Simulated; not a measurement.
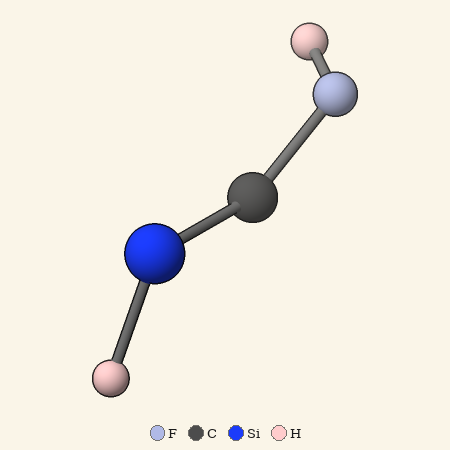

State: charge +1, singlet. The geometry was computed by an optimisation with PBE0-D4/def2-TZVP. No frequency run is at hand to confirm it as a minimum. Level of theory: RKS PBE0-D4/def2-TZVPP.

Predict the main results.

The species is CH2FSi(+).
- HOMO energy (Kohn–Sham orbital): −13.04 eV
- LUMO energy (Kohn–Sham orbital): −9.22 eV
- HOMO–LUMO gap: 3.82 eV

The PBE0-D4/def2-TZVPP run behind this (5 atoms in its input) took 1.2 s of wall time on 2 threads of Intel Xeon 6975P-C. The host was shared, so the time is rough. The program was a development build.
